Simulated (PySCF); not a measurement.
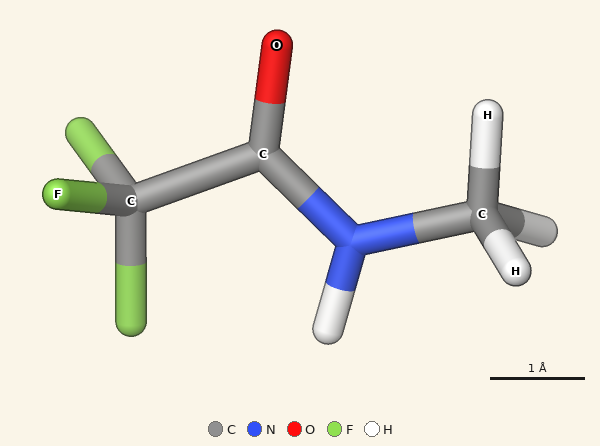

Fig. 1: The structure as given in the input (stick view, seen at a tilt). Bond lengths as drawn: C–C 1.54 Å, C–F 1.32 to 1.34 Å, C–H 1.10 Å, C–N 1.35 to 1.44 Å, C–O 1.21 Å and H–N 1.01 Å.

## Spin–spin coupling calculation, with input and output: C3H4F3NO

- system: C3H4F3NO, SMILES CNC(=O)C(F)(F)F
- method: B3LYP/pcSseg-1 H:pcJ-1 F:pcJ-1 indirect spin-spin coupling, non-relativistic, gas phase (PySCF 2.14.0)

The geometry comes from this level: PBE0-D3(BJ)/def2-SVP.

Log
```
coarse grid: 11144 points
cycle   1  E = -545.8797525730  dE =  1.443e+00  |g| = 1.262e+00  |ddm| = 2.899e+00
cycle   2  E = -544.7572151544  dE =  1.123e+00  |g| = 2.751e+00  |ddm| = 2.901e+00
cycle   3  E = -546.1268956517  dE = -1.370e+00  |g| = 4.137e-01  |ddm| = 2.397e+00
cycle   4  E = -546.1531791776  dE = -2.628e-02  |g| = 1.809e-01  |ddm| = 3.835e-01
cycle   5  E = -546.1587031510  dE = -5.524e-03  |g| = 3.517e-02  |ddm| = 1.222e-01
cycle   6  E = -546.1589337282  dE = -2.306e-04  |g| = 1.269e-02  |ddm| = 2.782e-02
cycle   7  E = -546.1589646946  dE = -3.097e-05  |g| = 3.057e-03  |ddm| = 7.694e-03
cycle   8  E = -546.1589663411  dE = -1.647e-06  |g| = 7.965e-04  |ddm| = 2.633e-03
final grid: 112128 points
cycle   9  E = -546.2344925592  dE = -1.275e-04  |g| = 7.891e-03  |ddm| = 1.775e-02
cycle  10  E = -546.2344638843  dE =  2.867e-05  |g| = 1.461e-02  |ddm| = 1.327e-02
cycle  11  E = -546.2345025472  dE = -3.866e-05  |g| = 2.539e-03  |ddm| = 1.033e-02
cycle  12  E = -546.2345037173  dE = -1.170e-06  |g| = 3.711e-04  |ddm| = 1.991e-03
cycle  13  E = -546.2345037326  dE = -1.531e-08  |g| = 1.536e-04  |ddm| = 2.330e-04
cycle  14  E = -546.2345037371  dE = -4.498e-09  |g| = 2.216e-05  |ddm| = 9.201e-05
cycle  15  E = -546.2345037372  dE = -9.652e-11  |g| = 5.358e-06  |ddm| = 1.976e-05
```

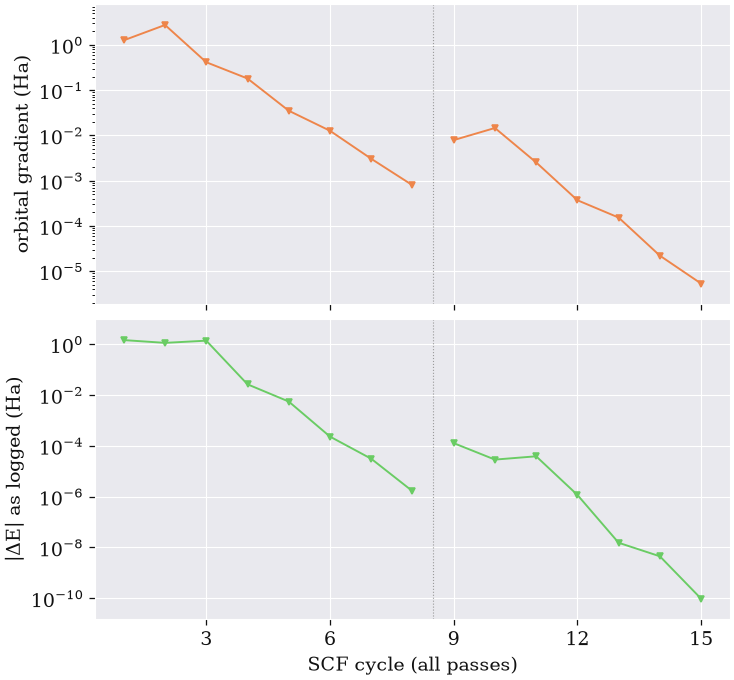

Fig. 2: Convergence of the self-consistent field: orbital gradient and size of the energy change against the SCF cycle. The dotted line marks the change from a coarse to the final integration grid. The first 8 cycles use a coarse grid, the final grid takes over at cycle 9, and the field converges after 15 cycles in all.

```
converged SCF energy = -546.2345037372

Indirect spin-spin couplings (Hz)
  i      j    bonds     total        FC       PSO       DSO        SD
  5 F    6 F    2     79.955    46.521   -20.170    -0.393    53.996
  5 F    7 F    2     59.884    33.670   -23.752    -0.295    50.261
  5 F    8 H    5     -0.443    -0.386     1.013    -1.128     0.058
  5 F    9 H    5      0.200     0.167     0.784    -0.784     0.033
  5 F   10 H    5      2.007     2.077     0.587    -0.612    -0.046
  6 F    7 F    2     54.725    33.054   -26.730    -0.306    48.707
  6 F    8 H    5      1.793     1.884     0.654    -0.701    -0.044
  6 F    9 H    5      0.224     0.199     0.788    -0.804     0.041
  6 F   10 H    5     -0.565    -0.495     1.006    -1.143     0.067
  7 F    9 H    5      2.496     2.483     1.134    -1.060    -0.060
  7 F   11 H    4     -3.254    -2.960    -3.035     2.782    -0.041
  8 H    9 H    2    -15.284   -15.088     2.187    -2.383         -
  8 H   10 H    2    -12.463   -12.287     2.397    -2.574         -
  8 H   11 H    3      1.796     1.969     0.722    -0.895         -
  9 H   10 H    2    -15.309   -15.114     2.184    -2.379         -
  9 H   11 H    3     14.166    14.543     3.092    -3.469         -
 10 H   11 H    3      1.620     1.800     0.761    -0.941         -
```

The run was set up as follows.

The input
```
{"job": {"xc": "B3LYP", "basis": {"default": "pcSseg-1", "H": "pcJ-1", "F": "pcJ-1"}, "nuclei": ["H", "F", "P", "Si", "B"], "kind": "j"}, "charge": 0, "multiplicity": 1}
C     -1.837506    -0.487255     0.390733
N     -0.540535    -0.249493    -0.187115
C      0.279952     0.714313     0.275801
O      0.055656     1.469895     1.192076
C      1.617289     0.827550    -0.484366
F      1.692123     1.999094    -1.101862
F      2.632627     0.727779     0.359403
F      1.757185    -0.133835    -1.414521
H     -1.915449    -1.509307     0.793382
H     -1.972649     0.229046     1.211536
H     -2.638889    -0.335532    -0.349441
H     -0.220586    -0.821683    -0.957718
```

The first line tells a small driver script what to run in PySCF; the rest is the geometry in Å.

Command:
```bash
OMP_NUM_THREADS=1 python <driver script> task.json out
```

Key numbers

- outcome: converged
- total energy: −546.234504 hartree
- HOMO: −7.87 eV
- LUMO: −0.46 eV
- dipole moment: 4.21 D
- hardware: 1 CPU thread, shared host
- wall time: 34 s
- peak memory: 0.85 GiB

Hardware used: one thread of Arm Neoverse V1. The machine was shared with other jobs.
